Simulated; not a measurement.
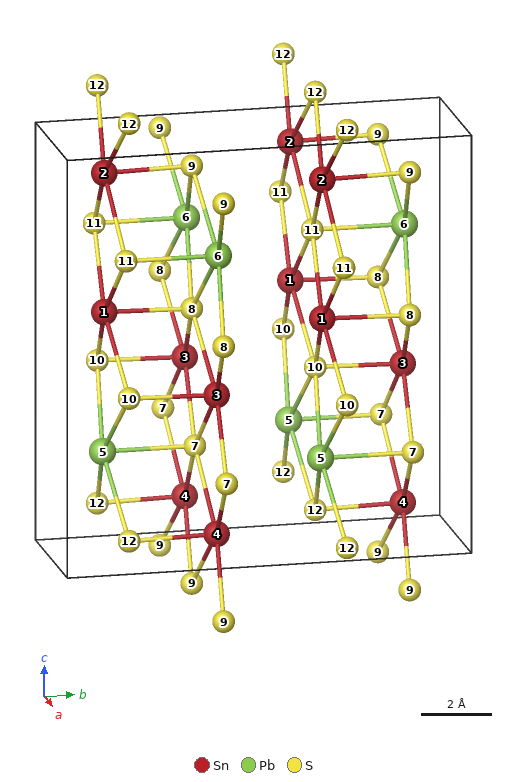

The structure (ball-and-stick view of the cell 2 times as large as that of the calculation, set on its symmetry axes, seen slightly off an axis; bonded neighbours outside the cell are drawn too; atoms are numbered from 1 in the order of the input).

## Sn2PbS3: band-structure calculation

Sn2PbS3 (Cmcm, 12 atoms in the cell), computed with DFT PBE, scalar-relativistic, plane waves, PAW, no spin polarisation.

The structure was made by a generator, so it may or may not be a known phase. Figures and captions count atoms from 1; the log counts them from 0 in places.

### Log
```
scf.n_extra_bands = 30 over 60 filled bands (N_el = 120.0): the run solves 90 bands
Engine: dft, x86_64-unknown-linux-gnu
Pseudopotentials: kind: paw
Pseudopotential: Sn, paw, valence charge 14, recommended cutoff 420 eV (normal), Sn.paw
Pseudopotential: Pb, paw, valence charge 14, recommended cutoff 420 eV (normal), Pb.paw
Pseudopotential: S, paw, valence charge 6, recommended cutoff 420 eV (normal), S.paw
Functional definition: PBE
  parameter kappa = 0.804
  parameter beta = 0.06672455060314922
  exchange = pbe_x(kappa = kappa, mu = beta*pi^2/3)
  correlation = pbe_c(beta = beta)
Crystal: 12 atoms, lattice volume = 309.998 Å³
Basis set: ecut = 420 eV, 6045 PW (Γ), exchange–correlation on 90×90×180 points (8 copies of the dense FFT grid, shifted against one another)
Bands: 90, of which v1, the nominal top of the filled ones, is band 60 counted from 1 (59 counted from 0)
Symmetry: 8 space group operations
Space group: Cmcm (ITA 63), of the structure as read, at distance tolerance 6.8e-5 Å
k-points: 93 of 400
Non-local potential: Sn, projectors of the file, l = 0: 2, l = 1: 2, l = 2: 2, l = 3: 2
Non-local potential: Pb, projectors of the file, l = 0: 2, l = 1: 2, l = 2: 2, l = 3: 2
Non-local potential: S, projectors of the file, l = 0: 2, l = 1: 2, l = 2: 2
PAW form: soft (Blöchl's): semilocal exchange-correlation on the pseudo side does not see the compensation charge
PAW one-centre angular grid: Sn, 590 points (default); XC on 64 Gauss nodes
PAW one-centre angular grid: Pb, 590 points (default); XC on 64 Gauss nodes
PAW one-centre angular grid: S, 110 points (default); XC on 64 Gauss nodes
Initial density: superposition of atomic densities (neutral atoms: chi_scale 0, normalization atom), corrected by the library's trained network
Initial wavefunctions: pseudopotential atomic-orbital guess
Functional: x = pbe(κ = 0.804, μ = 0.2195149727645171), c = pbe(β = 0.06672455060314922)
SCF iter   1: F=—  HF=-53327.610317 eV  |F-HF|=—  |Δ(HF+E_count)|=         —  Δρ=1.14e-3  dr2=3.58e-3  ethr=1.77e-3  ⟨swp⟩=6.1  Hψ=35999  notcnv=0  defer=1223
preconditioner: auto → Resta (q_TF=auto, 2.329 Å⁻¹)  ε∞=2.7  [insulator: Δε(μ)=0.455 eV  Ē_g=17.818 eV  σ=0.020 eV  W_gap=1.00  n_scr=72 (ndim 8)  ℏωp=23.1 eV  f_vac=0.000  D(μ)=0.00/eV (n_scr^D=0)  ε∞_Penn≈2.7]
SCF iter   2: F=—  HF=-53327.606197 eV  |F-HF|=—  |Δ(HF+E_count)|=   4.12e-3  Δρ=6.27e-4  dr2=1.02e-3  ethr=2.99e-6  ⟨swp⟩=2.3  Hψ=15785  notcnv=0  defer=2180
SCF iter   3: F=—  HF=-53327.606683 eV  |F-HF|=—  |Δ(HF+E_count)|=   4.85e-4  Δρ=2.64e-4  dr2=1.65e-4  ethr=8.52e-7  ⟨swp⟩=2.0  Hψ=11720  notcnv=0  defer=2180
SCF iter   4: F=—  HF=-53327.606864 eV  |F-HF|=—  |Δ(HF+E_count)|=   1.82e-4  Δρ=5.16e-5  dr2=9.58e-6  ethr=1.37e-7  ⟨swp⟩=2.0  Hψ=8912  notcnv=0  defer=2180
SCF iter   5: F=—  HF=-53327.606958 eV  |F-HF|=—  |Δ(HF+E_count)|=   9.32e-5  Δρ=1.74e-5  dr2=7.58e-7  ethr=7.98e-9  ⟨swp⟩=2.9  Hψ=11438  notcnv=0  defer=2180
SCF iter   6: F=-53327.606958 eV  HF=-53327.606958 eV  |F-HF|=1.23e-8  |Δ(HF+E_count)|=   1.76e-7  Δρ=3.31e-6  dr2=5.30e-8  ethr=8.33e-11  ⟨swp⟩=16.8  Hψ=57893  notcnv=0
SCF 1 converged in 6 iterations: F = -53327.606958 eV  dr2 = 5.30e-8
  greatest PAW one-centre occupation: 0.992 electrons in one spin orbital (limit 2), on the Sn atom at site 3 (counted from 0), in its partial waves of l = 2
```

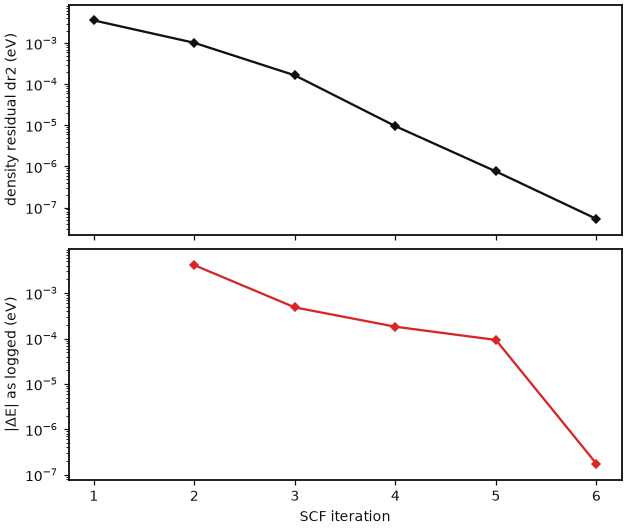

Convergence of the self-consistent field: density residual dr2 and size of the energy change against the SCF iteration. The residual falls at every step.

```
NSCF: frozen V_eff on 114 k-points
NSCF: frozen V_eff on 256 k-points
SCF converged after 6 iterations
Free energy (F): -53327.606958 eV
Harris-Foulkes:  -53327.606958 eV  (|F-HF|=1.23e-8)
Internal energy: -53327.606958 eV  (E = F + TS)
E sigma→0 (E₀):  -53327.606958 eV
Fermi energy:    8.054489 eV
--- Per-component energies (eV) ---
  E_band       = -575.167196
  E_kinetic    = 1950.567561
  E_local      = -7025.406040  (includes V_loc(G=0)·N_el)
  E_nonlocal   = 740.285721
  E_hartree    = 3513.677676
  E_xc         = -2555.681602
  E_vxc        = -1173.289169  (∫ρ·V_xc dr)
  E_paw        = -40942.860014  (= ΣΔE_a)
  E_vpaw       = -2094.684102  (= ΣTr[D̂ρ^β])
  E_aug_tail   = 0.000106  (compensation charges beyond the density's cutoff)
  E_ewald      = -9008.190365
  E_smearing   = -0.000000  (= −TS)
  E_closure    = -0.000000  (closes the sum)
  Σ components = -53327.606958   (vs F -53327.606958, Δ=0.00e0)
--- Forces (eV/Å), atoms counted from 1 ---
  atom   1  Sn     0.00000000     0.00307102    -0.00053440
  atom   2  Sn     0.00000000     0.00307102     0.00053440
  atom   3  Sn     0.00000000    -0.00307102     0.00053440
  atom   4  Sn     0.00000000    -0.00307102    -0.00053440
  atom   5  Pb     0.00000000    -0.00277048     0.00000000
  atom   6  Pb     0.00000000     0.00277048     0.00000000
  atom   7  S      0.00000000     0.00329054     0.00000000
  atom   8  S     -0.00000000    -0.00097288     0.00023170
  atom   9  S     -0.00000000    -0.00097288    -0.00023170
  atom  10  S     -0.00000000     0.00097288    -0.00023170
  atom  11  S      0.00000000    -0.00329054     0.00000000
  atom  12  S     -0.00000000     0.00097288     0.00023170
  max |Σ_I F_I| component: 2.08e-17 eV/Å
--- Stress (GPa, compression-positive) ---
       -0.006096       0.000000       0.000000
        0.000000       0.000929       0.000000
        0.000000       0.000000      -0.006667
  P = ⅓ Tr σ = -0.0039 GPa (-0.039 kbar)
--- Band table (eV; the first three rows and the last of 93) ---
  k-point 0: bands = ["-13.5382", "-13.5369", "-13.5322", "-13.5317", "-13.5286", "-13.5270", "-13.5245", "-13.5229", "-13.4985", "-13.4937", "-13.4876", "-13.4846", "-13.4829", "-13.4779", "-13.4706", "-13.4703", "-13.4668", "-13.4666", "-13.4643", "-13.4618", "-9.1061", "-9.1060", "-9.0631", "-9.0624", "-9.0520", "-9.0520", "-9.0309", "-9.0303", "-9.0208", "-9.0208", "-5.7663", "-5.2524", "-5.1341", "-4.2782", "-4.1851", "-4.0854", "-0.2457", "0.2371", "0.6192", "1.4495", "1.6043", "2.4326", "3.0342", "3.5704", "3.7165", "4.3110", "4.6046", "4.9601", "5.1470", "5.2349", "5.4463", "5.5390", "5.8364", "5.9673", "6.0268", "6.4211", "6.7980", "7.0631", "7.0994", "7.1681", "9.6032", "9.8746", "9.9216", "9.9576", "9.9943", "10.1730", "10.8792", "10.9474", "11.6613", "11.8720", "11.9855", "12.3134", "12.3619", "12.6145", "12.6183", "12.7658", "12.9000", "12.9441", "13.5359", "13.9336", "14.6101", "14.7688", "14.9468", "16.1027", "16.1609", "16.1795", "16.2723", "16.6177", "16.6652", "16.8561"]
  k-point 1: bands = ["-13.5380", "-13.5371", "-13.5321", "-13.5318", "-13.5284", "-13.5274", "-13.5242", "-13.5231", "-13.4979", "-13.4947", "-13.4871", "-13.4850", "-13.4820", "-13.4785", "-13.4706", "-13.4704", "-13.4668", "-13.4666", "-13.4639", "-13.4621", "-9.1061", "-9.1060", "-9.0630", "-9.0625", "-9.0520", "-9.0520", "-9.0308", "-9.0304", "-9.0208", "-9.0208", "-5.7279", "-5.4368", "-4.9158", "-4.4114", "-4.1275", "-4.0854", "-0.1991", "0.1328", "0.7305", "1.2972", "1.7823", "2.3531", "3.0355", "3.3327", "4.0063", "4.4514", "4.6548", "4.7689", "5.0281", "5.0430", "5.5652", "5.6863", "5.8430", "5.9478", "6.0521", "6.5393", "6.5730", "6.9415", "7.2247", "7.3923", "9.1423", "9.3505", "9.8048", "10.2800", "10.5516", "10.5973", "10.6097", "11.5900", "11.6856", "11.7628", "11.9430", "12.2583", "12.2913", "12.4826", "12.5158", "12.6050", "12.6495", "13.1074", "13.2236", "13.7470", "14.3200", "14.9186", "15.4449", "15.7918", "16.0043", "16.5147", "16.6609", "16.7435", "16.8397", "16.8774"]
  k-point 2: bands = ["-13.5375", "-13.5375", "-13.5320", "-13.5320", "-13.5280", "-13.5280", "-13.5235", "-13.5235", "-13.4965", "-13.4965", "-13.4860", "-13.4860", "-13.4801", "-13.4801", "-13.4705", "-13.4705", "-13.4667", "-13.4667", "-13.4630", "-13.4630", "-9.1060", "-9.1060", "-9.0628", "-9.0628", "-9.0520", "-9.0520", "-9.0306", "-9.0306", "-9.0208", "-9.0208", "-5.6153", "-5.6153", "-4.6459", "-4.6459", "-4.0930", "-4.0930", "-0.0589", "-0.0589", "1.0031", "1.0031", "2.1013", "2.1013", "3.1225", "3.1225", "4.3940", "4.3940", "4.7588", "4.7588", "4.8014", "4.8014", "5.6830", "5.6830", "5.9355", "5.9355", "6.2260", "6.2260", "6.7649", "6.7649", "7.4360", "7.4360", "9.0032", "9.0032", "9.8817", "9.8817", "11.1693", "11.1693", "11.2226", "11.2226", "11.4931", "11.4931", "12.1181", "12.1181", "12.4594", "12.4594", "12.5099", "12.5099", "12.6181", "12.6181", "13.2297", "13.2297", "14.8356", "14.8356", "15.3196", "15.3196", "16.6260", "16.6260", "16.8927", "16.8927", "16.9744", "16.9744"]
  k-point 92: bands = ["-13.5384", "-13.5384", "-13.5311", "-13.5311", "-13.5286", "-13.5286", "-13.5221", "-13.5221", "-13.4977", "-13.4977", "-13.4861", "-13.4861", "-13.4750", "-13.4750", "-13.4748", "-13.4748", "-13.4656", "-13.4656", "-13.4629", "-13.4629", "-9.1010", "-9.1010", "-9.0608", "-9.0608", "-9.0521", "-9.0521", "-9.0316", "-9.0316", "-9.0203", "-9.0203", "-5.4354", "-5.4354", "-4.6002", "-4.6002", "-4.3523", "-4.3523", "-0.5049", "-0.5049", "0.4212", "0.4212", "2.0571", "2.0571", "4.5579", "4.5579", "4.7780", "4.7780", "5.1690", "5.1690", "5.8342", "5.8342", "5.8983", "5.8983", "5.9885", "5.9885", "6.3574", "6.3574", "6.8059", "6.8059", "7.0821", "7.0821", "8.5505", "8.5505", "9.3702", "9.3702", "10.0677", "10.0677", "10.2640", "10.2640", "10.7038", "10.7038", "11.6425", "11.6425", "12.0242", "12.0242", "12.6261", "12.6261", "13.1456", "13.1456", "13.6652", "13.6652", "14.7763", "14.7763", "14.8074", "14.8074", "15.6300", "15.6300", "15.9276", "15.9276", "16.2298", "16.2298"]
--- Löwdin populations: 12 sites ---
  site symbol       q [e]
     0     Sn     13.5310
     1     Sn     13.5310
     2     Sn     13.5310
     3     Sn     13.5310
     4     Pb     13.4759
     5     Pb     13.4759
     6      S      6.4346
     7      S      6.4111
     8      S      6.4111
     9      S      6.4111
    10      S      6.4346
    11      S      6.4111
  spilling = 0.003420 (of n_electrons = 120.000000)
```

### File populations.tsv
```
# site	symbol	l	j	q
# orbitals = lowdin
# n_electrons = 120.000000
# spilling = 0.003420
0	Sn	0_5S	-	1.823311
0	Sn	1_5P	-	1.710048
0	Sn	2_4D	-	9.997673
1	Sn	0_5S	-	1.823311
1	Sn	1_5P	-	1.710048
1	Sn	2_4D	-	9.997673
2	Sn	0_5S	-	1.823311
2	Sn	1_5P	-	1.710048
2	Sn	2_4D	-	9.997673
3	Sn	0_5S	-	1.823311
3	Sn	1_5P	-	1.710048
3	Sn	2_4D	-	9.997673
4	Pb	0_6S	-	1.908337
4	Pb	1_6P	-	1.571914
4	Pb	2_5D	-	9.995610
5	Pb	0_6S	-	1.908337
5	Pb	1_6P	-	1.571914
5	Pb	2_5D	-	9.995610
6	S	0_3S	-	1.796123
6	S	1_3P	-	4.638508
7	S	0_3S	-	1.780969
7	S	1_3P	-	4.630167
8	S	0_3S	-	1.780969
8	S	1_3P	-	4.630167
9	S	0_3S	-	1.780969
9	S	1_3P	-	4.630167
10	S	0_3S	-	1.796123
10	S	1_3P	-	4.638508
11	S	0_3S	-	1.780969
11	S	1_3P	-	4.630167
```

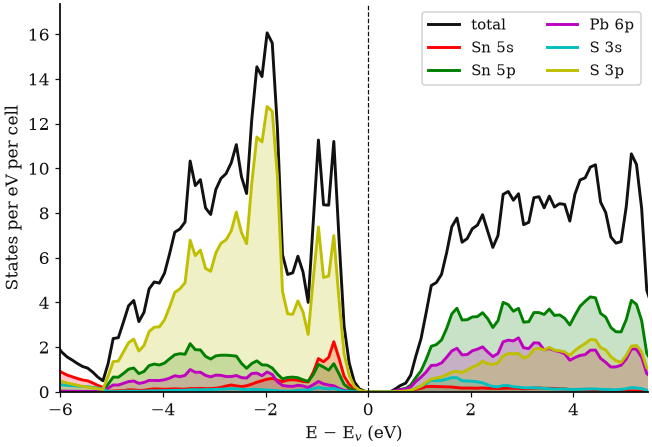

Density of states (projected on Löwdin-orthogonalised atomic shells), with energies from the valence-band top. There is a gap of 0.46 eV on the k-point mesh.

This output came from the following input.

### Input file
```yaml
crystal:
  lattice:
    - [2.0722649, -5.9759227, 0.0]
    - [2.0722649, 5.9759227, 0.0]
    - [0.0, 0.0, 12.5163943]
  atoms:
    - { symbol: Sn, position: [0.36929, 0.63071, 0.583636] }
    - { symbol: Sn, position: [0.36929, 0.63071, 0.916364] }
    - { symbol: Sn, position: [0.63071, 0.36929, 0.416364] }
    - { symbol: Sn, position: [0.63071, 0.36929, 0.083636] }
    - { symbol: Pb, position: [0.373599, 0.626401, 0.25] }
    - { symbol: Pb, position: [0.626401, 0.373599, 0.75] }
    - { symbol: S, position: [0.145164, 0.854836, 0.25] }
    - { symbol: S, position: [0.152782, 0.847218, 0.579133] }
    - { symbol: S, position: [0.152782, 0.847218, 0.920867] }
    - { symbol: S, position: [0.847218, 0.152782, 0.420867] }
    - { symbol: S, position: [0.854836, 0.145164, 0.75] }
    - { symbol: S, position: [0.847218, 0.152782, 0.079133] }
basis:
  ecutwfc: 420
kpoints:
  mp_grid: { grid: [10, 10, 4] }
  band_path:
    path:
      - [[0.0, 0.0, 0.0], [-0.5, 0.5, 0.0], [-0.28006219, 0.71993781, 0.0]]
      - [[0.28006219, 0.28006219, 0.0], [0.0, 0.0, 0.0], [0.0, 0.0, 0.5], [0.28006219, 0.28006219, 0.5]]
      - [[-0.28006219, 0.71993781, 0.5], [-0.5, 0.5, 0.5], [-0.5, 0.5, 0.0]]
      - [[0.0, 0.0, 0.0], [0.0, 0.5, 0.0], [0.0, 0.5, 0.5], [0.0, 0.0, 0.5], [-0.5, 0.5, 0.5]]
    npoints: 10
hamiltonian:
  xc: pbe
scf:
  occupations: { method: gaussian, width: 0.02 }
  n_extra_bands: 30
output:
  forces: true
  stress: true
  eigenvalues: true
  populations: true
  dos: { projected: true, de: 0.02, nscf_kmesh: { grid: [15, 15, 6] } }
  bader: false
```

Launch command:
```bash
dft run input.yaml --threads 4 --pin off --max-ram 8192MiB --backend cpu --events-out ev --progress --plain --runs-dir out
```

### Summary

```json
{"quantity": "outcome", "value": "converged"}
{"quantity": "space group (tolerance 0.01 Å)", "value": "Cmcm (63)"}
{"quantity": "electrons treated", "value": "120"}
{"quantity": "free energy", "value": "−53327.6070 eV"}
{"quantity": "Fermi energy", "value": "8.054 eV"}
{"quantity": "gap on the k-point mesh", "value": "0.46 eV"}
{"quantity": "gap on the band path", "value": "0.46 eV"}
{"quantity": "pressure", "value": "0.00 GPa"}
{"quantity": "largest force (length of the vector)", "value": "0.003 eV/Å"}
{"quantity": "hardware", "value": "4 threads of Intel Xeon (Granite Rapids), 128 GiB of memory available, shared host"}
{"quantity": "wall time", "value": "82 s (CPU time 5.4 min)"}
{"quantity": "peak memory", "value": "4 GiB"}
```

Spin–orbit coupling is left out, which matters for Pb.
